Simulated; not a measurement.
# The stack of Ta2CF2 MXene under 2H-WSSe, shifted by two thirds of the diagonal between two gates

How do the bands of the stack of Ta2CF2 MXene under 2H-WSSe, shifted by two thirds of the diagonal follow a displacement field between two gates?

Method: plane-wave DFT, PBE-D3(BJ), built-in PAW.

## 1. The structure

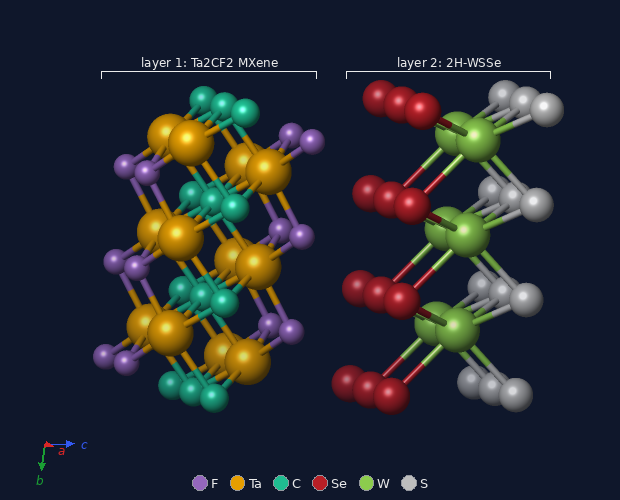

The cell as given, from the side, with the c axis across the page (fluorine purple, tantalum orange, carbon teal, selenium red, tungsten green, sulfur light grey). 2×3×1 cells are drawn. Bonds to atoms that aren't drawn are left out. Some periodic images of atoms are drawn too.

The cell holds 8 atoms: 2 F, 2 Ta, 1 C, 1 Se, 1 W and 1 S. Cell: a = 3.238 Å, b = 3.238 Å, c = 52.991 Å, α = 90.0°, β = 90.0°, γ = 120.0°. Regions: layer 1: Ta2CF2 MXene, 5 atoms (2 F, 2 Ta and 1 C); layer 2: 2H-WSSe, 3 atoms (1 Se, 1 W and 1 S). Vacuum lies along c.

## 2. Relaxing the slab

The starting cell is a guess, so the in-plane lattice and the atoms are relaxed first, with the slab cut off from its images along the normal.

Input file input.yaml:

```yaml
crystal:
  lattice:
    - [3.23804, 0.0, 0.0]
    - [-1.61902, 2.8042248985, 0.0]
    - [0.0, 0.0, 52.9905628441]
  atoms:
    - { symbol: F, position: [0.3333333333, 0.6666666667, 0.3962969796] }
    - { symbol: Ta, position: [0.6666666667, 0.3333333333, 0.4146011784] }
    - { symbol: C, position: [0.0, 0.0, 0.4386229126] }
    - { symbol: Ta, position: [0.3333333333, 0.6666666667, 0.4626446469] }
    - { symbol: F, position: [0.6666666667, 0.3333333333, 0.4809488457] }
    - { symbol: Se, position: [0.0, 0.0, 0.5356755715] }
    - { symbol: W, position: [0.6666666667, 0.3333333333, 0.5717333114] }
    - { symbol: S, position: [0.0, 0.0, 0.6037030204] }
  periodic: [true, true, false]
kpoints:
  mp_grid: { grid: [12, 12, 1] }
hamiltonian:
  xc: pbe
  dispersion: d3bj
scf:
  occupations: { method: fermi_dirac, width: 0.05 }
  convergence: { dr2_threshold: 1.0e-09 }
relax:
  f_tol: 0.004
  max_steps: 90
  cell: {}
output:
  write_potential: true
  write_density: true
  volumetric_format: npy
```

Started as:

```bash
$ dft run input.yaml --threads 4 --pin off --max-ram 6144MiB --backend cpu --events-out ev --progress --plain --runs-dir out
```

Numbers of over 12 decimals in the logs are rounded to 6 here.

What it wrote:

```text
Warning: relax.cell: scf.convergence.dr2_threshold = 1e-9 eV is looser than the 1.81569049147e-10 eV advised for a relaxation that steers and ends on the stress (1e-10 eV for each atom of the cell: 8, times the square of relax.cell.stress_2d_tol = 0.05 N/m over 21.0 Å (the atoms' height at the walk's start and 5 Å past either face), 2.382e-2 GPa, over a crystal's default 0.05). What an SCF threshold leaves in a stress goes as its square root, and in the free energy as the threshold itself, and one threshold admits the most on a small cell: [figures from the program's tests cut] Set scf.convergence.dr2_threshold to 1.81569049147e-10 eV or tighter. [rest of the remark cut]
Engine: dft, x86_64-unknown-linux-gnu
Pseudopotentials: kind: paw
Pseudopotential: F, paw, valence charge 7, recommended cutoff 420 eV (normal), F.paw
Pseudopotential: Ta, paw, valence charge 13, recommended cutoff 420 eV (normal), Ta.paw
Pseudopotential: C, paw, valence charge 4, recommended cutoff 420 eV (normal), C.paw
Pseudopotential: Se, paw, valence charge 16, recommended cutoff 420 eV (normal), Se.paw
Pseudopotential: W, paw, valence charge 14, recommended cutoff 420 eV (normal), W.paw
Pseudopotential: S, paw, valence charge 6, recommended cutoff 420 eV (normal), S.paw
Functional definition: PBE
  parameter kappa = 0.804
  parameter beta = 0.066725
  exchange = pbe_x(kappa = kappa, mu = beta*pi^2/3)
  correlation = pbe_c(beta = beta)
Crystal: 8 atoms, lattice volume = 481.165 Å³
Basis set: ecut = 420 eV, 9609 PW (Γ), exchange–correlation on 48×48×720 points (8 copies of the dense FFT grid, shifted against one another)
Bands: 48, of which v1, the nominal top of the filled ones, is band 40 counted from 1 (39 counted from 0)
Symmetry: 6 space group operations
Space group: P3m1 (ITA 156), of the structure as read, at distance tolerance 7.8e-5 Å
k-points: 19 of 144 (time reversal used)
Non-local potential: F, projectors of the file, l = 0: 2, l = 1: 2, l = 2: 1
Non-local potential: Ta, projectors of the file, l = 0: 3, l = 1: 2, l = 2: 2, l = 3: 1
Non-local potential: C, projectors of the file, l = 0: 2, l = 1: 2, l = 2: 1
Non-local potential: Se, projectors of the file, l = 0: 2, l = 1: 2, l = 2: 3, l = 3: 1
Non-local potential: W, projectors of the file, l = 0: 3, l = 1: 2, l = 2: 2, l = 3: 1
Non-local potential: S, projectors of the file, l = 0: 2, l = 1: 2, l = 2: 2
PAW form: soft (Blöchl's): semilocal exchange-correlation on the pseudo side does not see the compensation charge
PAW one-centre angular grid: F, 110 points (default); XC on 64 Gauss nodes
PAW one-centre angular grid: Ta, 590 points (default); XC on 64 Gauss nodes
PAW one-centre angular grid: C, 110 points (default); XC on 64 Gauss nodes
PAW one-centre angular grid: Se, 590 points (default); XC on 64 Gauss nodes
PAW one-centre angular grid: W, 590 points (default); XC on 64 Gauss nodes
PAW one-centre angular grid: S, 110 points (default); XC on 64 Gauss nodes
Initial density: superposition of atomic densities (neutral atoms: chi_scale 0, normalization atom), corrected by the library's trained network
Initial wavefunctions: pseudopotential atomic-orbital guess
Functional: x = pbe(κ = 0.804, μ = 0.219515), c = pbe(β = 0.066725)
SCF iter   1: F=—  HF=-38491.663497 eV  |F-HF|=—  |Δ(HF+E_count)|=         —  Δρ=3.38e-3  dr2=2.33e-1  ethr=1.77e-3  ⟨swp⟩=13.5  Hψ=5669  notcnv=0
preconditioner: auto → LDOS  [metal: Δε(μ)=0.025 eV  Ē_g=8.205 eV  σ=0.050 eV  W_gap=0.12  n_scr=34 (ndim 8)  ℏωp=11.0 eV  f_vac=0.732  D(μ)=4.33/eV (n_scr^D=20)  β→1.0]
SCF iter   2: F=—  HF=-38491.656437 eV  |F-HF|=—  |Δ(HF+E_count)|=   7.06e-3  Δρ=2.28e-3  dr2=9.33e-2  ethr=2.91e-4  ⟨swp⟩=4.2  Hψ=2274  notcnv=0  defer=6
SCF iter   3: F=—  HF=-38491.649972 eV  |F-HF|=—  |Δ(HF+E_count)|=   6.46e-3  Δρ=6.25e-4  dr2=9.87e-3  ethr=1.17e-4  ⟨swp⟩=3.6  Hψ=1849  notcnv=0  defer=7
SCF iter   4: F=—  HF=-38491.650109 eV  |F-HF|=—  |Δ(HF+E_count)|=   1.36e-4  Δρ=3.88e-4  dr2=2.81e-3  ethr=1.23e-5  ⟨swp⟩=3.1  Hψ=1741  notcnv=0  defer=6
SCF iter   5: F=—  HF=-38491.649947 eV  |F-HF|=—  |Δ(HF+E_count)|=   1.61e-4  Δρ=1.60e-4  dr2=3.79e-4  ethr=3.51e-6  ⟨swp⟩=3.5  Hψ=1690  notcnv=0  defer=6
SCF iter   6: F=—  HF=-38491.650049 eV  |F-HF|=—  |Δ(HF+E_count)|=   1.02e-4  Δρ=9.36e-5  dr2=3.66e-4  ethr=4.74e-7  ⟨swp⟩=2.8  Hψ=1681  notcnv=0  defer=6
SCF iter   7: F=—  HF=-38491.650059 eV  |F-HF|=—  |Δ(HF+E_count)|=   1.03e-5  Δρ=4.46e-5  dr2=1.10e-4  ethr=4.58e-7  ⟨swp⟩=1.7  Hψ=1018  notcnv=0  defer=6
SCF iter   8: F=—  HF=-38491.650052 eV  |F-HF|=—  |Δ(HF+E_count)|=   6.98e-6  Δρ=2.08e-5  dr2=7.03e-6  ethr=1.38e-7  ⟨swp⟩=2.8  Hψ=1397  notcnv=0  defer=6
SCF iter   9: F=—  HF=-38491.649879 eV  |F-HF|=—  |Δ(HF+E_count)|=   1.73e-4  Δρ=8.77e-6  dr2=8.63e-7  ethr=8.78e-9  ⟨swp⟩=3.1  Hψ=1785  notcnv=0  defer=6
SCF iter  10: F=—  HF=-38491.649879 eV  |F-HF|=—  |Δ(HF+E_count)|=   2.71e-8  Δρ=2.47e-6  dr2=7.00e-8  ethr=1.08e-9  ⟨swp⟩=3.1  Hψ=1817  notcnv=0  defer=6
SCF iter  11: F=—  HF=-38491.649879 eV  |F-HF|=—  |Δ(HF+E_count)|=   4.40e-8  Δρ=1.15e-6  dr2=3.52e-8  ethr=8.75e-11  ⟨swp⟩=3.5  Hψ=2000  notcnv=0  defer=6
SCF iter  12: F=—  HF=-38491.649879 eV  |F-HF|=—  |Δ(HF+E_count)|=   2.84e-8  Δρ=7.61e-7  dr2=1.62e-8  ethr=4.40e-11  ⟨swp⟩=2.5  Hψ=1310  notcnv=0  defer=6
SCF iter  13: F=—  HF=-38491.649879 eV  |F-HF|=—  |Δ(HF+E_count)|=   8.80e-9  Δρ=2.75e-7  dr2=3.51e-9  ethr=2.02e-11  ⟨swp⟩=2.3  Hψ=1181  notcnv=0  defer=6
SCF iter  14: F=-38491.649879 eV  HF=-38491.649879 eV  |F-HF|=4.66e-10  |Δ(HF+E_count)|=   1.65e-9  Δρ=9.09e-8  dr2=5.83e-11  ethr=1.25e-12  ⟨swp⟩=12.9  Hψ=7586  notcnv=0
SCF 1 converged in 14 iterations: F = -38491.649879 eV  dr2 = 5.83e-11
  greatest PAW one-centre occupation: 1.000 electrons in one spin orbital (limit 2), on the Se atom at site 5 (counted from 0), in its partial waves of l = 2
relax step   1: F+E_penalty+E_count = -38491.64987889 eV  Δ(F+E_penalty+E_count) = +0.000e0 eV  max|allowed force component| = 7.800e0 eV/Å  Δτ_max = 0.0000 Å  P = -0.949 N/m  Ω = 481.165 Å³  fix = [c, alpha, beta]  reactions: c -0.000 N/m  (14 SCF iters, accepted)
Crystal: 8 atoms, lattice volume = 478.746 Å³
Basis set: ecut = 420 eV, 9513 PW (Γ), exchange–correlation on 48×48×720 points (8 copies of the dense FFT grid, shifted against one another)
Initial density: handed on by an earlier stage of this run
Initial wavefunctions: those handed on with the density
iter 1 solved again at ethr=7.09e-4 eV; its pass at ethr=3.10e-3 eV (dr2=5.67e-1 eV) is discarded
[...]
relax step   7: F+E_penalty+E_count = -38494.73937020 eV  Δ(F+E_penalty+E_count) = -2.930e-4 eV  max|allowed force component| = 1.370e-2 eV/Å  Δτ_max = 0.0095 Å  P = +0.015 N/m  Ω = 470.133 Å³  energy of the carried Pulay correction = +4.497e-3 eV  fix = [c, alpha, beta]  reactions: c +0.000 N/m  (10 SCF iters, accepted)
relax step   8: F+E_penalty+E_count = -38494.73964240 eV  Δ(F+E_penalty+E_count) = -2.722e-4 eV  max|allowed force component| = 5.601e-3 eV/Å  Δτ_max = 0.0182 Å  P = -0.005 N/m  Ω = 470.024 Å³  energy of the carried Pulay correction = +4.542e-3 eV  fix = [c, alpha, beta]  reactions: c -0.000 N/m  (11 SCF iters, accepted)
relax step   9: F+E_penalty+E_count = -38494.73964484 eV  Δ(F+E_penalty+E_count) = -2.436e-6 eV  max|allowed force component| = 4.561e-3 eV/Å  Δτ_max = 0.0012 Å  P = -0.004 N/m  Ω = 470.024 Å³  energy of the carried Pulay correction = +4.542e-3 eV  fix = [c, alpha, beta]  reactions: c -0.000 N/m  (8 SCF iters, accepted)
relax step  10: F+E_penalty+E_count = -38494.73964893 eV  Δ(F+E_penalty+E_count) = -4.094e-6 eV  max|allowed force component| = 3.780e-4 eV/Å  Δτ_max = 0.0004 Å  P = +0.001 N/m  Ω = 470.016 Å³  energy of the carried Pulay correction = +4.546e-3 eV  fix = [c, alpha, beta]  reactions: c +0.000 N/m  (6 SCF iters, accepted)
relax step  11: F+E_penalty+E_count = -38494.73543046 eV  Δ(F+E_penalty+E_count) = +4.218e-3 eV  max|allowed force component| = 6.402e-4 eV/Å  Δτ_max = 0.0000 Å  P = -0.077 N/m  Ω = 470.016 Å³  fix = [c, alpha, beta]  reactions: c -0.000 N/m  stress off target by 7.74e-2 N/m on what of the cell is left free  SCF on the basis re-selected at this cell (its energy is not comparable with the rows above)  (7 SCF iters)
relax step  12: F+E_penalty+E_count = -38494.73552607 eV  Δ(F+E_penalty+E_count) = -9.561e-5 eV  max|allowed force component| = 1.725e-3 eV/Å  Δτ_max = 0.0008 Å  P = +0.004 N/m  Ω = 469.822 Å³  energy of the carried Pulay correction = +8.703e-5 eV  fix = [c, alpha, beta]  reactions: c +0.000 N/m  (8 SCF iters, accepted)
iter 1 solved again at ethr=2.21e-7 eV; its pass at ethr=3.10e-3 eV (dr2=1.77e-4 eV) is discarded
SCF iter   1: F=—  HF=-38494.735501 eV  |F-HF|=—  |Δ(HF+E_count)|=         —  Δρ=2.36e-6  dr2=9.75e-9  ethr=2.21e-7  ⟨swp⟩=7.2  Hψ=10430  notcnv=0
eigensolver tolerance schedule: the retry pair's looser diagonalisation over-reported the residual by 18115.97 of it (diagonalisation noise at an unbounded share of the residual, at the tolerance the schedule requests for it); recorded, not acted on — ethr = c·dr2/N_el stays at c = 1.0e-1
SCF iter   2: F=—  HF=-38494.735448 eV  |F-HF|=—  |Δ(HF+E_count)|=   5.22e-5  Δρ=3.31e-6  dr2=4.55e-8  ethr=1.22e-11  ⟨swp⟩=7.4  Hψ=4348  notcnv=0
SCF iter   3: F=—  HF=-38494.735448 eV  |F-HF|=—  |Δ(HF+E_count)|=   2.21e-8  Δρ=1.55e-6  dr2=8.63e-8  ethr=1.22e-11  ⟨swp⟩=4.5  Hψ=2246  notcnv=0
SCF iter   4: F=—  HF=-38494.735448 eV  |F-HF|=—  |Δ(HF+E_count)|=   7.44e-9  Δρ=8.49e-7  dr2=2.35e-9  ethr=1.22e-11  ⟨swp⟩=3.5  Hψ=1481  notcnv=0
SCF iter   5: F=—  HF=-38494.735448 eV  |F-HF|=—  |Δ(HF+E_count)|=  2.91e-10  Δρ=4.62e-7  dr2=3.46e-9  ethr=2.94e-12  ⟨swp⟩=3.2  Hψ=2004  notcnv=0
SCF iter   6: F=-38494.735448 eV  HF=-38494.735448 eV  |F-HF|=3.42e-10  |Δ(HF+E_count)|=  4.66e-10  Δρ=1.72e-7  dr2=2.78e-10  ethr=1.25e-12  ⟨swp⟩=15.8  Hψ=9118  notcnv=0
SCF 13 converged in 6 iterations: F = -38494.735448 eV  dr2 = 2.78e-10
relax step  13: F+E_penalty+E_count = -38494.73544842 eV  Δ(F+E_penalty+E_count) = +7.765e-5 eV  max|allowed force component| = 1.728e-3 eV/Å  Δτ_max = 0.0000 Å  P = +0.003 N/m  Ω = 469.822 Å³  fix = [c, alpha, beta]  reactions: c +0.000 N/m  stress off target by 3.23e-3 N/m on what of the cell is left free  SCF on the basis re-selected at this cell (its energy is not comparable with the rows above)  (6 SCF iters)
basis re-selected at this cell: Δ(F+E_penalty+E_count) = +7.765e-5 eV, ΔP = -0.001 N/m vs the last step (what re-selecting the basis moved, of the pressure what is left beyond the Pulay correction that the steps carried, after the strain that the cell walked since its last selection, with what the two solves' SCF thresholds leave and, on support functions, any second-order correction that the steps lacked; it is no m [...]
WARN: The output density's exchange-correlation potential varies sharply where the density is thin. Do not read a vacuum level from v_tot or v_xc, or from such a field of the output density. On a cell that repeats whose density bears no net charge and no dipole along the vacuum's axis use v_es (v_loc + v_h of the components); under efield.dipole_correction with no amplitude use v_es + v_field, which holds any externa [...]
SCF converged after 6 iterations
Free energy (F): -38494.735448 eV
Harris-Foulkes:  -38494.735448 eV  (|F-HF|=3.42e-10)
Internal energy: -38494.725952 eV  (E = F + TS)
E sigma→0 (E₀):  -38494.730700 eV
Entropy (-TS):   -0.009497 eV (-1.187 meV/atom)
Fermi energy:    -4.158258 eV
--- Per-component energies (eV) ---
  E_band       = -2298.904578
  E_kinetic    = 1918.312320
  E_local      = -603647.567671  (includes V_loc(G=0)·N_el)
  E_nonlocal   = -362.620170
  E_hartree    = 300585.318335
  E_xc         = -1115.982848
  E_vxc        = -1100.853455  (∫ρ·V_xc dr)
  E_paw        = -28368.223951  (= ΣΔE_a)
  E_vpaw       = -276.819022  (= ΣTr[D̂ρ^β])
  E_aug_tail   = 0.003821  (compensation charges beyond the density's cutoff)
  E_ewald      = 292498.374406
  E_disp       = -2.340194  (pairwise vdW)
  E_smearing   = -0.009497  (= −TS)
  E_closure    = -0.000000  (closes the sum)
  Σ components = -38494.735448   (vs F -38494.735448, Δ=0.00e0)
--- Forces (eV/Å), atoms counted from 1 ---
  atom   1  F      0.00000000    -0.00000000    -0.00021714
  atom   2  Ta    -0.00000000     0.00000000     0.00027983
  atom   3  C      0.00000000    -0.00000000    -0.00015590
  atom   4  Ta    -0.00000000    -0.00000000    -0.00020397
  atom   5  F     -0.00000000     0.00000000     0.00014616
  atom   6  Se     0.00000000     0.00000000    -0.00100434
  atom   7  W      0.00000000    -0.00000000     0.00172834
  atom   8  S      0.00000000    -0.00000000    -0.00056801
  max |Σ_I F_I| component: 4.97e-6 eV/Å
--- 2D stress c σ (N/m, compression-positive) ---
        0.003234       0.000000       0.000000
        0.000000       0.003234      -0.000000
        0.000000      -0.000000       0.000000
  P = ½ c Tr σ = 0.0032 N/m
--- Band table (eV; the first three rows and the last of 19) ---
  k-point 0: bands = [... 36 lower, -6.5339, -5.9630, -5.9630, -5.5970, -4.7136, -3.5712, -2.8391, -2.8391, ... 4 higher]
  k-point 1: bands = [... 36 lower, -6.5817, -6.1938, -5.8027, -5.6225, -4.6822, -3.2616, -3.0657, -2.8383, ... 4 higher]
  k-point 2: bands = [... 36 lower, -6.7967, -6.6911, -5.8218, -5.3492, -4.6156, -3.4506, -3.1851, -2.8198, ... 4 higher]
  k-point 18: bands = [... 36 lower, -7.8055, -5.3746, -5.3667, -4.8833, -4.8687, -3.4642, -2.4088, -2.1244, ... 4 higher]
  the weakly bound empty levels are not read free of the cell's end (no_gap_told)
--- Relaxed structure (11 steps of the walk, 11 accepted, 2 SCFs on fresh bases) ---
  F+E_penalty+E_count = -38494.73544842 eV   max|allowed force component| = 1.728e-3 eV/Å   (the final SCF, on the basis selected at the relaxed cell)
  cell:  # Å, volume = 469.8220 Å³
    - [3.199647, 0, 0]
    - [-1.599824, 2.770976, 0]
    - [0, 0, 52.9905628441]
  atoms:
    - { symbol: F, position: [0.333333, 0.666667, 0.392262] }
    - { symbol: Ta, position: [0.666667, 0.333333, 0.418688] }
    - { symbol: C, position: [-2.2359906305300653e-17, -1.8120719312021002e-17, 0.439171] }
    - { symbol: Ta, position: [0.333333, 0.666667, 0.459694] }
    - { symbol: F, position: [0.666667, 0.333333, 0.485847] }
    - { symbol: Se, position: [-2.1706561973785734e-17, -1.6814030648991168e-17, 0.538092] }
    - { symbol: W, position: [0.666667, 0.333333, 0.570606] }
    - { symbol: S, position: [-2.3892469391980038e-17, -2.1185845485379775e-17, 0.599868] }
```

The job ended after 2.2 min (4 threads of AMD EPYC 9R14 (Zen 4), shared host; peak memory 1.2 GiB).

Step by step:

```csv
step,energy less that of the first step (eV),largest force component (eV/Å),volume (Å³)
1,0.0000,7.7995,481.16
2,-2.6883,2.0713,478.75
3,-3.0479,1.2217,465.87
4,-3.0746,0.4596,470.44
5,-3.0838,0.2904,470.30
6,-3.0892,0.0215,470.12
7,-3.0895,0.0137,470.13
8,-3.0898,0.0056,470.02
9,-3.0898,0.0046,470.02
10,-3.0898,0.0004,470.02
11*,-3.0856,0.0006,470.02
12,-3.0856,0.0017,469.82
13*,-3.0856,0.0017,469.82
```

Relaxation steps marked * repeat the geometry before them on a plane-wave basis chosen anew for their cell, so energy and pressure can jump there.

The run keeps the 6 symmetry operations that it works with, so distortions that break them were not tested.

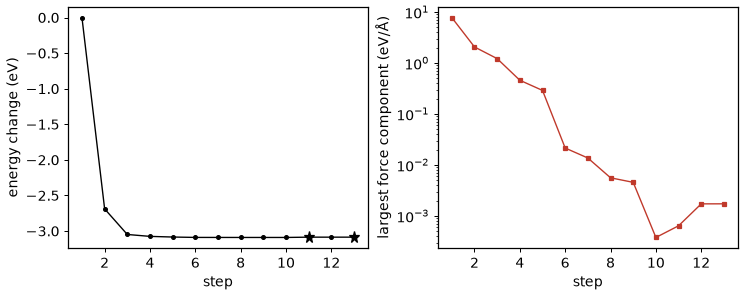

Energy and largest force along the relaxation. Stars mark steps on a basis chosen anew.

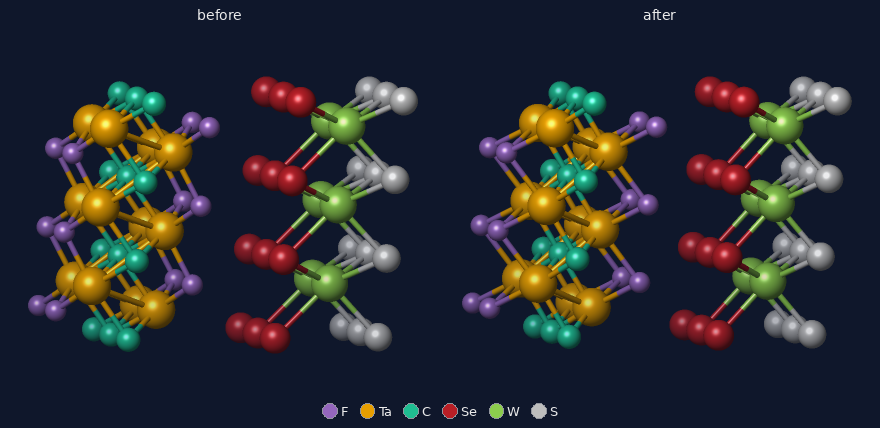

Before and after, at one scale. Bonds to atoms that aren't drawn are left out.

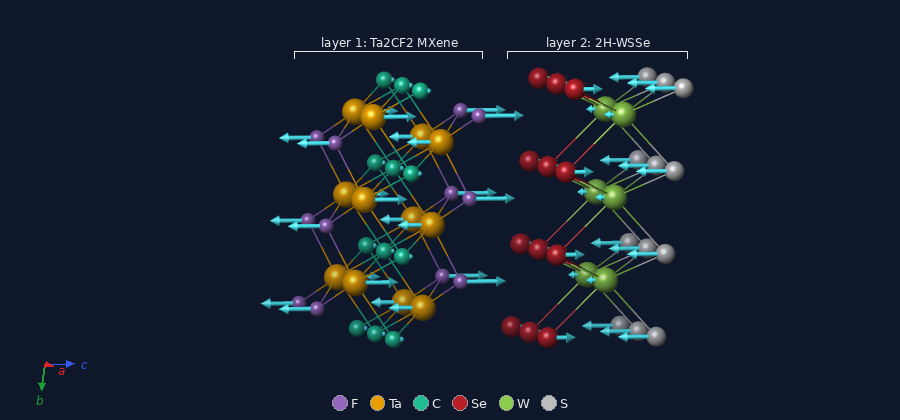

Displacements in the relaxation, exaggerated, measured against the changing cell; the longest in the cell stands for 0.26 Å. Bonds to atoms that aren't drawn are left out. 2×3×1 cells are drawn. Some periodic images of atoms are drawn too.

```csv
cell as run,before,after,change
a (Å),3.238,3.200,-1.2 %
b (Å),3.238,3.200,-1.2 %
```

The atoms that moved most (Å, along periodic axes as changes of fractional coordinates times the final cell, across vacuum about the mean position):

| atom | dx | dy | dz | length |
| --- | --- | --- | --- | --- |
| F5 | 0.000 | 0.000 | 0.260 | 0.260 |
| Ta2 | 0.000 | 0.000 | 0.217 | 0.217 |
| F1 | 0.000 | 0.000 | -0.214 | 0.214 |
| S8 | 0.000 | 0.000 | -0.203 | 0.203 |
| Ta4 | 0.000 | 0.000 | -0.156 | 0.156 |
| Se6 | 0.000 | 0.000 | 0.128 | 0.128 |
| W7 | 0.000 | 0.000 | -0.060 | 0.060 |
| C3 | 0.000 | 0.000 | 0.029 | 0.029 |

The relaxed structure:

```cif
data_structure
_symmetry_space_group_name_H-M 'P 1'
_symmetry_Int_Tables_number 1
_cell_length_a 3.1996
_cell_length_b 3.1996
_cell_length_c 52.9906
_cell_angle_alpha 90.000
_cell_angle_beta 90.000
_cell_angle_gamma 120.000
_cell_volume 469.82
loop_
_atom_site_label
_atom_site_type_symbol
_atom_site_fract_x
_atom_site_fract_y
_atom_site_fract_z
_atom_site_occupancy
F1 F 0.33333 0.66667 0.39226 1
Ta2 Ta 0.66667 0.33333 0.41869 1
C3 C 0.00000 0.00000 0.43917 1
Ta4 Ta 0.33333 0.66667 0.45969 1
F5 F 0.66667 0.33333 0.48585 1
Se6 Se 0.00000 0.00000 0.53809 1
W7 W 0.66667 0.33333 0.57061 1
S8 S 0.00000 0.00000 0.59987 1
```

Numbers from this step:

```
energy at zero smearing : -38494.7307 eV
```

The lattice constant a goes from 3.238 to 3.200 Å.

(Part 1 of 3 ends here.)

[Logs are printed without paths, hosts, clocks, repeated set-up lines and the standing remarks that a program may print on its own settings, such as how far it seeks lower states.]

[Hosts, paths, dates, database ids (printed as entryN), source tags and the programs' standing remarks are cut or masked in the printed files.]

[Maps of the electrostatic potential energy from the program leave out the sawtooth potential of an applied field or a dipole correction, so their vacuum need not be flat; planar profiles and work functions include it.]
